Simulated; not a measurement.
**MgI2 (P-3m1): how far a G0W0 gap depends on its settings**

Aim: test how the G0W0 gap of MgI2, CdI2 type moves with the number of bands, the screening cutoff and the other choices.

Code: an electronic-structure code. G0W0, plane waves. Spin-unpolarised throughout; all numbers are computed.

## (1) The structure to begin with

The cell was relaxed beforehand with r2SCAN+rVV10.

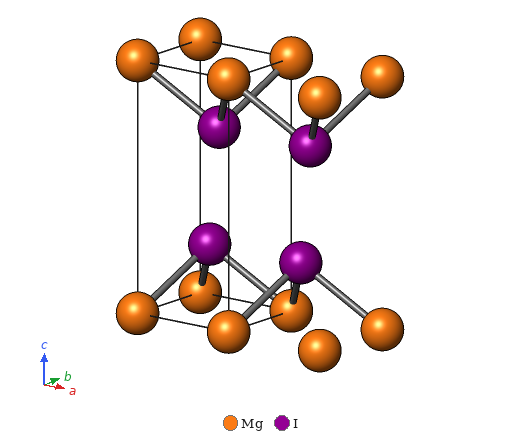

View slightly off an axis; magnesium orange, iodine purple. 2×1×1 cells are drawn.

Coordinates:

```
Mg I
1.0
     4.15721    0.00000    0.00000
    -2.07861    3.60025    0.00000
     0.00000    0.00000    6.87333
Mg I
1 2
Direct
  0.00000 0.00000 0.00000
  0.33333 0.66667 0.24262
  0.66667 0.33333 0.75738
```

## (2) From PBE, 60 empty bands, 80 eV, q_mesh [1, 1, 1]

The input, input.yaml:

```yaml
crystal:
  lattice:
    - [4.1572130612, 0.0, 0.0]
    - [-2.0786065306, 3.6002521199, 0.0]
    - [0.0, 0.0, 6.8733253065]
  atoms:
    - { symbol: Mg, position: [0.0, 0.0, 0.0] }
    - { symbol: I, position: [0.3333333333, 0.6666666667, 0.24262209] }
    - { symbol: I, position: [0.6666666667, 0.3333333333, 0.75737791] }
kpoints:
  mp_grid: { grid: [6, 6, 2] }
hamiltonian:
  xc: pbe
scf:
  occupations: { method: fixed }
gw:
  n_empty_bands: 60
  ecut_chi: 80
  qp_bands: [v1, c1]
  qp_kpoints: band_edges
  screening: { model: contour_deformation }
  q_mesh: [1, 1, 1]
```

Launch:

```console
> dft run input.yaml --threads 4 --pin off --max-ram 3686MiB --backend cpu --events-out ev --progress --plain --runs-dir out
```

Standard output:

```text
Warning: RAYON_NUM_THREADS=4 ignored (pool sized by the plan → 4); use --threads N
Engine: dft, aarch64-unknown-linux-gnu
Pseudopotentials: kind: paw
Pseudopotential: Mg, paw, valence charge 10, recommended cutoff 420 eV (normal), Mg.paw
Pseudopotential: I, paw, valence charge 17, recommended cutoff 420 eV (normal), I.paw
Functional definition: PBE
  parameter kappa = 0.804
  parameter beta = 0.06672455060314922
  exchange = pbe_x(kappa = kappa, mu = beta*pi^2/3)
  correlation = pbe_c(beta = beta)
Crystal: 3 atoms, lattice volume = 102.873 Å³
Basis set: ecut = 420 eV, 1973 PW (Γ)
Bands: 27, of which v1, the nominal top of the filled ones, is band 22 counted from 1 (21 counted from 0)
Symmetry: 12 space group operations
Space group: P-3m1 (ITA 164), of the structure as read, at distance tolerance 4.7e-5 Å
k-points: 14 of 72
Non-local potential: Mg, projectors of the file, l = 0: 3, l = 1: 2, l = 2: 1
Non-local potential: I, projectors of the file, l = 0: 2, l = 1: 2, l = 2: 2, l = 3: 2
PAW form: soft (Blöchl's): semilocal exchange-correlation on the pseudo side does not see the compensation charge
PAW one-centre angular grid: Mg, 110 points (default); XC on 64 Gauss nodes
PAW one-centre angular grid: I, 590 points (default); XC on 64 Gauss nodes
Initial density: superposition of atomic densities (neutral atoms: chi_scale 0, normalization atom), corrected by the library's trained network
Initial wavefunctions: pseudopotential atomic-orbital guess
Functional: x = pbe(κ = 0.804, μ = 0.2195149727645171), c = pbe(β = 0.06672455060314922)
SCF iter   1: F=—  HF=-16952.781825 eV  |F-HF|=—  |Δ(HF+E_count)|=         —  Δρ=6.70e-4  dr2=2.65e-4  ethr=1.77e-3  ⟨swp⟩=5.1  Hψ=1449  notcnv=0  defer=36
preconditioner: auto → Resta (q_TF=auto, 2.368 Å⁻¹)  ε∞=3.1  [insulator: Δε(μ)=3.531 eV  Ē_g=10.208 eV  n_scr=22 (ndim 8)  ℏωp=14.6 eV  f_vac=0.094  ε∞_Penn≈3.1]
SCF iter   2: F=—  HF=-16952.780990 eV  |F-HF|=—  |Δ(HF+E_count)|=   8.35e-4  Δρ=4.79e-4  dr2=4.01e-4  ethr=6.03e-7  ⟨swp⟩=3.0  Hψ=919  notcnv=0  defer=41
SCF iter   3: F=—  HF=-16952.780971 eV  |F-HF|=—  |Δ(HF+E_count)|=   1.92e-5  Δρ=2.48e-4  dr2=7.40e-5  ethr=6.03e-7  ⟨swp⟩=2.4  Hψ=584  notcnv=0  defer=40
SCF iter   4: F=—  HF=-16952.781024 eV  |F-HF|=—  |Δ(HF+E_count)|=   5.29e-5  Δρ=7.01e-5  dr2=7.45e-6  ethr=1.68e-7  ⟨swp⟩=3.0  Hψ=756  notcnv=0  defer=40
SCF iter   5: F=—  HF=-16952.781025 eV  |F-HF|=—  |Δ(HF+E_count)|=   1.09e-6  Δρ=3.14e-5  dr2=2.01e-6  ethr=1.69e-8  ⟨swp⟩=3.0  Hψ=703  notcnv=0  defer=40
SCF iter   6: F=-16952.781025 eV  HF=-16952.781025 eV  |F-HF|=4.90e-8  |Δ(HF+E_count)|=   1.40e-7  Δρ=6.65e-6  dr2=7.70e-8  ethr=2.27e-10  ⟨swp⟩=9.9  Hψ=2148  notcnv=0
SCF 1 converged in 6 iterations: F = -16952.781025 eV  dr2 = 7.70e-8
NSCF: frozen V_eff on 14 k-points
G₀W₀ screening: q 1/1
G₀W₀ self-energy: k 1/12
G₀W₀ self-energy: k 2/12
G₀W₀ self-energy: k 3/12
G₀W₀ self-energy: k 4/12
G₀W₀ self-energy: k 5/12
G₀W₀ self-energy: k 6/12
G₀W₀ self-energy: k 7/12
G₀W₀ self-energy: k 8/12
G₀W₀ self-energy: k 9/12
G₀W₀ self-energy: k 10/12
G₀W₀ self-energy: k 11/12
G₀W₀ self-energy: k 12/12
G₀W₀ screening: q 1/1
G₀W₀ self-energy: k 13/13
SCF converged after 6 iterations
Free energy (F): -16952.781025 eV
Harris-Foulkes:  -16952.781025 eV  (|F-HF|=4.90e-8)
Internal energy: -16952.781025 eV  (E = F + TS)
E sigma→0 (E₀):  -16952.781025 eV
Fermi energy:    4.883411 eV
--- Per-component energies (eV) ---
  E_band       = -1125.594819
  E_kinetic    = 453.997697
  E_local      = -5830.355493  (includes V_loc(G=0)·N_el)
  E_nonlocal   = -85.632026
  E_hartree    = 2747.503294
  E_xc         = -285.276778
  E_vxc        = -294.839738  (∫ρ·V_xc dr)
  E_paw        = -9926.289285  (= ΣΔE_a)
  E_vpaw       = -863.755747  (= ΣTr[D̂ρ^β])
  E_aug_tail   = -0.000014  (compensation charges beyond the density's cutoff)
  E_ewald      = -4026.728420
  E_smearing   = -0.000000  (= −TS)
  E_closure    = 0.000000  (closes the sum)
  Σ components = -16952.781025   (vs F -16952.781025, Δ=0.00e0)
--- Band table (eV; the first three rows and the last of 14) ---
  k-point 0: bands = ["-70.3588", "-38.7687", "-38.7687", "-38.7685", "-38.7685", "-38.7566", "-38.7566", "-38.7561", "-38.7561", "-38.7509", "-38.7507", "-37.1117", "-37.1115", "-37.1115", "-7.1880", "-6.4804", "1.3505", "4.4212", "4.4212", "4.8014", "4.8014", "4.8834", "8.5760", "9.6579", "11.5935", "11.5935", "12.3830"]
  k-point 1: bands = ["-70.3588", "-38.7688", "-38.7688", "-38.7684", "-38.7684", "-38.7565", "-38.7565", "-38.7563", "-38.7563", "-38.7508", "-38.7508", "-37.1117", "-37.1115", "-37.1115", "-7.0342", "-6.6798", "2.1863", "3.4412", "4.5205", "4.5205", "4.6983", "4.6983", "9.5325", "9.7420", "11.4113", "11.4113", "12.7251"]
  k-point 2: bands = ["-70.3588", "-38.7687", "-38.7685", "-38.7685", "-38.7683", "-38.7567", "-38.7567", "-38.7561", "-38.7561", "-38.7508", "-38.7506", "-37.1119", "-37.1116", "-37.1116", "-7.0474", "-6.4101", "1.5434", "3.4407", "3.9532", "4.1139", "4.7460", "4.7831", "9.4451", "10.2894", "11.0875", "11.9558", "12.0999"]
  k-point 13: bands = ["-70.3588", "-38.7682", "-38.7680", "-38.7680", "-38.7680", "-38.7567", "-38.7566", "-38.7566", "-38.7564", "-38.7503", "-38.7503", "-37.1124", "-37.1124", "-37.1111", "-6.3081", "-6.3081", "1.7223", "2.1216", "2.1216", "2.6750", "4.3329", "4.3329", "9.6905", "10.6631", "10.6631", "12.2454", "13.2118"]
--- G₀W₀: contour deformation, 6 samples at zero and on the imaginary axis and 1 off it, 1 q-point, 60 empty bands' worth ---
  eigenvalues of the whole cell's RPA ε∞ on this k-mesh (on a slab, of 1 + 4πα/V) = 3.6030, 4.1400, 4.1400; static W/v taken at q = 0 is 0.242109
  bands read: the sum over 82 bands ends inside a degenerate multiplet in 1 slot, whose members it reads at an even weight; the widest, k=0: bands 82 to 83 (counted from 1) at 1/2 each
  gw.qp_kpoints: band_edges: 13 of 14 stored k-points solved, in 2 passes; an edge of the gap read off the rows below is read off those points alone
    valence top: of the k-points left out ik 9 came nearest to being solved in a further pass, in band 22 (counted from 1, as in the quasiparticle table): it holds the edge there only if its correction is more favourable than any solved in that band by at least 0.622 eV; those differ by 0.390 eV
    conduction bottom: of the k-points left out ik 9 came nearest to being solved in a further pass, in band 23 (counted from 1, as in the quasiparticle table): it holds the edge there only if its correction is more favourable than any solved in that band by at least 0.812 eV; those differ by 0.641 eV
    ik  band        ε_KS         Σx   Σc(E_QP)       V_xc       Z   E_QP_lin       E_QP  E_QP is
     0    22      4.8834   -18.8114     3.0735   -15.0990  0.7711     4.2382     4.2446  root
     0    23      8.5760    -5.8502    -4.4168   -11.2833  0.7825     9.6101     9.5922  root
     1    22      4.6983   -19.6785     3.7359   -14.9384  0.7557     3.6748     3.6943  root
     1    23      9.5325    -5.8803    -4.7259   -11.8709  0.7754    10.8274    10.7972  root
     2    22      4.7831   -18.6729     3.0856   -14.9737  0.7711     4.1635     4.1694  root
     2    23      9.4451    -6.6777    -4.4180   -12.2198  0.7783    10.5915    10.5692  root
     3    22      4.5856   -19.4094     3.6721   -14.7705  0.7579     3.6012     3.6188  root
     3    23      9.6053    -6.0393    -4.4992   -11.6676  0.7757    10.7570    10.7342  root
     4    22      4.5357   -19.2978     3.6032   -14.7500  0.7618     3.5748     3.5911  root
     4    23      8.9421    -5.1231    -4.4426   -10.5135  0.7778     9.9054     9.8899  root
     5    22      4.3133   -18.9514     3.5750   -14.4246  0.7605     3.3448     3.3615  root
     5    23      8.8060    -5.4844    -4.3517   -10.7729  0.7789     9.7576     9.7428  root
     6    22      4.4223   -19.1354     3.5681   -14.6231  0.7628     3.4621     3.4782  root
     6    23      8.5200    -5.0807    -4.3911   -10.3717  0.7788     9.4336     9.4198  root
     7    22      4.1809   -18.7709     3.5278   -14.2773  0.7613     3.1980     3.2152  root
     7    23      8.4238    -5.4374    -4.2976   -10.6227  0.7800     9.3247     9.3115  root
     8    22      4.5780   -18.4856     3.1639   -14.6721  0.7697     3.9216     3.9284  root
     8    23      9.6086    -6.5710    -4.2805   -11.8741  0.7766    10.6490    10.6311  root
    10    22      4.1109   -17.8861     3.1819   -13.9909  0.7687     3.3891     3.3975  root
    10    23      8.9850    -6.1889    -4.0435   -11.0406  0.7808     9.8037     9.7932  root
    11    22      4.3005   -18.3335     3.2435   -14.3651  0.7691     3.5669     3.5756  root
    11    23      9.1688    -6.4919    -4.1397   -11.5524  0.7798    10.1035    10.0895  root
    12    22      3.6522   -17.3736     3.1695   -13.4656  0.7677     2.9044     2.9137  root
    12    23      8.7820    -5.7768    -3.8663   -10.2673  0.7842     9.4121     9.4061  root
    13    22      4.3329   -18.4648     3.2503   -14.4979  0.7694     3.6079     3.6164  root
    13    23      9.6905    -7.2785    -4.0697   -12.3277  0.7786    10.6859    10.6700  root
```

Wall time 4.8 s (4 threads of Arm Neoverse N1, shared host); peak memory 0.39 GiB.

On its 6×6×2 mesh the gap goes from 3.54 eV (PBE) to 5.07 eV, a shift of +1.53 eV, with 60 empty bands and a screening cutoff of 80 eV. The renormalisation factors Z of the two edge bands lie between 0.76 and 0.78.

## (3) From LDA, 2 empty bands, 80 eV

Edit input.yaml of step 2 so:

```diff
@@ -12,3 +12,3 @@
 hamiltonian:
-  xc: pbe
+  xc: lda
 scf:
@@ -16,3 +16,3 @@
 gw:
-  n_empty_bands: 60
+  n_empty_bands: 2
   ecut_chi: 80
@@ -21,2 +21 @@
   screening: { model: contour_deformation }
-  q_mesh: [1, 1, 1]
```

Launch:

```console
> dft run input.yaml --threads 4 --pin off --max-ram 3686MiB --backend cpu --events-out ev --progress --plain --runs-dir out
```

Standard output:

```text
Warning: RAYON_NUM_THREADS=4 ignored (pool sized by the plan → 4); use --threads N
[... 4 set-up lines as earlier in the session ...]
Functional definition: SPW92
  exchange = slater_x
  correlation = pw_c
Crystal: 3 atoms, lattice volume = 102.873 Å³
Basis set: ecut = 420 eV, 1973 PW (Γ)
Bands: 27, of which v1, the nominal top of the filled ones, is band 22 counted from 1 (21 counted from 0)
[... 2 set-up lines as earlier in the session ...]
k-points: 14 of 72
[... 3 set-up lines as earlier in the session ...]
PAW frozen core: Mg, regenerated for the run's functional, and the local potential with it (the file was generated under x = pbe(κ = 0.804, μ = 0.2195149727645171), c = pbe(β = 0.06672455060314922))
PAW frozen core: I, regenerated for the run's functional, and the local potential with it (the file was generated under x = pbe(κ = 0.804, μ = 0.2195149727645171), c = pbe(β = 0.06672455060314922))
[... 4 set-up lines as earlier in the session ...]
Functional: x = slater, c = lda
SCF iter   1: F=—  HF=-16616.514032 eV  |F-HF|=—  |Δ(HF+E_count)|=         —  Δρ=4.66e-3  dr2=7.44e-3  ethr=1.77e-3  ⟨swp⟩=5.2  Hψ=1488  notcnv=0  defer=36
preconditioner: auto → Resta (q_TF=auto, 2.368 Å⁻¹)  ε∞=3.1  [insulator: Δε(μ)=3.373 eV  Ē_g=10.118 eV  n_scr=22 (ndim 8)  ℏωp=14.6 eV  f_vac=0.094  ε∞_Penn≈3.1]
SCF iter   2: F=—  HF=-16616.509874 eV  |F-HF|=—  |Δ(HF+E_count)|=   4.16e-3  Δρ=2.23e-3  dr2=2.21e-3  ethr=1.69e-5  ⟨swp⟩=2.4  Hψ=836  notcnv=0  defer=41
SCF iter   3: F=—  HF=-16616.509537 eV  |F-HF|=—  |Δ(HF+E_count)|=   3.37e-4  Δρ=4.85e-4  dr2=2.05e-4  ethr=5.02e-6  ⟨swp⟩=2.0  Hψ=702  notcnv=0  defer=40
SCF iter   4: F=—  HF=-16616.509521 eV  |F-HF|=—  |Δ(HF+E_count)|=   1.54e-5  Δρ=1.25e-4  dr2=1.94e-5  ethr=4.66e-7  ⟨swp⟩=3.0  Hψ=658  notcnv=0  defer=40
SCF iter   5: F=—  HF=-16616.509521 eV  |F-HF|=—  |Δ(HF+E_count)|=   5.86e-7  Δρ=2.49e-5  dr2=8.51e-7  ethr=4.40e-8  ⟨swp⟩=2.6  Hψ=601  notcnv=0  defer=38
SCF iter   6: F=-16616.509521 eV  HF=-16616.509521 eV  |F-HF|=5.76e-9  |Δ(HF+E_count)|=   3.08e-7  Δρ=8.40e-6  dr2=7.17e-8  ethr=2.27e-10  ⟨swp⟩=10.8  Hψ=1829  notcnv=0
SCF 1 converged in 6 iterations: F = -16616.509521 eV  dr2 = 7.17e-8
NSCF: frozen V_eff on 14 k-points
G₀W₀ screening: q 1/14
G₀W₀ screening: q 2/14 (q-point 11)
G₀W₀ screening: q 3/14 (q-point 12)
G₀W₀ screening: q 4/14 (q-point 3)
G₀W₀ screening: q 5/14 (q-point 4)
G₀W₀ screening: q 6/14 (q-point 5)
G₀W₀ screening: q 7/14 (q-point 6)
G₀W₀ screening: q 8/14 (q-point 9)
G₀W₀ screening: q 9/14 (q-point 10)
G₀W₀ screening: q 10/14 (q-point 7)
G₀W₀ screening: q 11/14 (q-point 8)
G₀W₀ screening: q 12/14 (q-point 13)
G₀W₀ screening: q 13/14 (q-point 14)
G₀W₀ screening: q 14/14 (q-point 2)
G₀W₀ self-energy: k 1/12
G₀W₀ self-energy: k 2/12
G₀W₀ self-energy: k 3/12
G₀W₀ self-energy: k 4/12
G₀W₀ self-energy: k 5/12
G₀W₀ self-energy: k 6/12
G₀W₀ self-energy: k 7/12
G₀W₀ self-energy: k 8/12
G₀W₀ self-energy: k 9/12
G₀W₀ self-energy: k 10/12
G₀W₀ self-energy: k 11/12
G₀W₀ self-energy: k 12/12
SCF converged after 6 iterations
Free energy (F): -16616.509521 eV
Harris-Foulkes:  -16616.509521 eV  (|F-HF|=5.76e-9)
Internal energy: -16616.509521 eV  (E = F + TS)
E sigma→0 (E₀):  -16616.509521 eV
Fermi energy:    4.626805 eV
--- Per-component energies (eV) ---
  E_band       = -1134.913397
  E_kinetic    = 456.096214
  E_local      = -5842.766812  (includes V_loc(G=0)·N_el)
  E_nonlocal   = -74.878868
  E_hartree    = 2745.939854
  E_xc         = -283.646532
  E_vxc        = -295.094439  (∫ρ·V_xc dr)
  E_paw        = -9592.238004  (= ΣΔE_a)
  E_vpaw       = -870.146991  (= ΣTr[D̂ρ^β])
  E_aug_tail   = 0.000138  (compensation charges beyond the density's cutoff)
  E_ewald      = -4026.728420
  E_core_change = 1.712909  (= ΣΔE_core)
  E_smearing   = -0.000000  (= −TS)
  E_closure    = 0.000000  (closes the sum)
  Σ components = -16616.509521   (vs F -16616.509521, Δ=0.00e0)
--- Band table (eV; the first three rows and the last of 14) ---
  k-point 0: bands = ["-69.8965", "-38.9776", "-38.9776", "-38.9773", "-38.9773", "-38.9656", "-38.9656", "-38.9652", "-38.9652", "-38.9597", "-38.9595", "-37.3206", "-37.3206", "-37.3202", "-7.5396", "-6.8380", "1.0392", "4.1628", "4.1628", "4.5430", "4.5430", "4.6268", "8.0368", "9.2253", "11.2357", "11.2357", "12.0332"]
  k-point 1: bands = ["-69.8965", "-38.9776", "-38.9776", "-38.9773", "-38.9773", "-38.9655", "-38.9655", "-38.9653", "-38.9653", "-38.9596", "-38.9596", "-37.3206", "-37.3206", "-37.3202", "-7.3844", "-7.0383", "1.8879", "3.1271", "4.2642", "4.2642", "4.4382", "4.4382", "9.0671", "9.2956", "11.0527", "11.0527", "12.4071"]
  k-point 2: bands = ["-69.8965", "-38.9775", "-38.9774", "-38.9773", "-38.9771", "-38.9658", "-38.9657", "-38.9652", "-38.9651", "-38.9596", "-38.9594", "-37.3210", "-37.3207", "-37.3200", "-7.3999", "-6.7683", "1.2358", "3.1562", "3.6655", "3.8499", "4.4889", "4.5260", "8.9709", "9.8651", "10.6840", "11.5960", "11.7541"]
  k-point 13: bands = ["-69.8964", "-38.9771", "-38.9769", "-38.9769", "-38.9769", "-38.9657", "-38.9657", "-38.9657", "-38.9654", "-38.9591", "-38.9591", "-37.3215", "-37.3215", "-37.3196", "-6.6669", "-6.6669", "1.4242", "1.8252", "1.8252", "2.3829", "4.0719", "4.0719", "9.3022", "10.2522", "10.2522", "11.7701", "12.7997"]
--- G₀W₀: contour deformation, 5 samples at zero and on the imaginary axis and 1 off it, 72 q-points, 2 empty bands' worth ---
  eigenvalues of the whole cell's RPA ε∞ on this k-mesh (on a slab, of 1 + 4πα/V) = 2.6619, 3.2679, 3.2679; static W/v taken at q = 0 is 0.340342
  bands read: the sum over 24 bands ends inside a degenerate multiplet in 2 slots, whose members it reads at an even weight; the widest, k=12: bands 24 to 25 (counted from 1) at 1/2 each
  gw.qp_kpoints: band_edges: 12 of 14 stored k-points solved, in 1 pass; an edge of the gap read off the rows below is read off those points alone
    valence top: of the k-points left out ik 9 came nearest to being solved in a further pass, in band 22 (counted from 1, as in the quasiparticle table): it holds the edge there only if its correction is more favourable than any solved in that band by at least 0.639 eV; those differ by 0.244 eV
    conduction bottom: of the k-points left out ik 10 came nearest to being solved in a further pass, in band 23 (counted from 1, as in the quasiparticle table): it holds the edge there only if its correction is more favourable than any solved in that band by at least 0.543 eV; those differ by 0.388 eV
  `?` marks the rows in doubt; gw_qp.tsv's column doubts and the gw_qp event give each row's grounds
    ik  band        ε_KS         Σx   Σc(E_QP)       V_xc       Z   E_QP_lin       E_QP  E_QP is
     0    22      4.6268   -17.9369     2.1851   -15.4066  0.8186     4.2792     4.2816  root
     0    23      8.0368    -7.2366    -1.7817   -11.7668  0.8571    10.9325    10.7853  root ?
     1    22      4.4382   -17.7124     2.1468   -15.2455  0.8191     4.1161     4.1181  root
     1    23      9.0671    -7.6283    -1.8344   -12.3813  0.8559    12.1940    11.9858  root ?
     2    22      4.5260   -17.8350     2.1939   -15.2792  0.8174     4.1615     4.1642  root
     2    23      8.9709    -8.0546    -1.8830   -12.7456  0.8486    11.9699    11.7789  root ?
     3    22      4.3242   -17.5877     2.1693   -15.0736  0.8166     3.9769     3.9794  root
     3    23      9.1865    -7.4247    -1.9087   -12.1897  0.8486    12.2543    12.0428  root ?
     4    22      4.2771   -17.5893     2.1802   -15.0555  0.8158     3.9210     3.9236  root
     4    23      8.5386    -6.4805    -1.8032   -10.9535  0.8522    11.3701    11.2084  root ?
     5    22      4.0480   -17.3491     2.2267   -14.7204  0.8109     3.6425     3.6460  root
     5    23      8.3887    -6.7479    -1.8218   -11.2165  0.8491    11.1877    11.0354  root ?
     6    22      4.1628   -17.5095     2.2084   -14.9265  0.8137     3.7852     3.7882  root
     6    23      8.1136    -6.4827    -1.7678   -10.8096  0.8507    10.8020    10.6726  root ?
     7    22      3.9140   -17.2557     2.2556   -14.5707  0.8081     3.4804     3.4846  root
     7    23      8.0006    -6.6964    -1.7982   -11.0598  0.8479    10.6955    10.5659  root ?
     8    22      4.3170   -17.5766     2.2101   -14.9692  0.8144     3.9164     3.9198  root
     8    23      9.2109    -7.5714    -1.9955   -12.3692  0.8409    12.2304    12.0132  root ?
    11    22      4.0346   -17.3594     2.2538   -14.6552  0.8095     3.5796     3.5842  root
    11    23      8.7599    -7.4054    -1.9058   -11.9907  0.8431    11.6112    11.4393  root ?
    12    22      3.3686   -16.6795     2.3811   -13.7341  0.7943     2.7956     2.8043  root
    12    23      8.3604    -6.2851    -1.8124   -10.6286  0.8485    11.0245    10.8915  root ?
    13    22      4.0719   -17.4863     2.2541   -14.7961  0.8098     3.6315     3.6358  root
    13    23      9.3022    -7.9266    -2.0916   -12.7953  0.8343    12.3068    12.0794  root ?
```

It took 12 s on 4 threads of Arm Neoverse N1, shared host; peak memory 0.35 GiB.

The run ends with 6.28 eV on its mesh, which is not to be quoted. So few empty bands can't build the screening or the self-energy.

(Continued in part 2 of 2.)
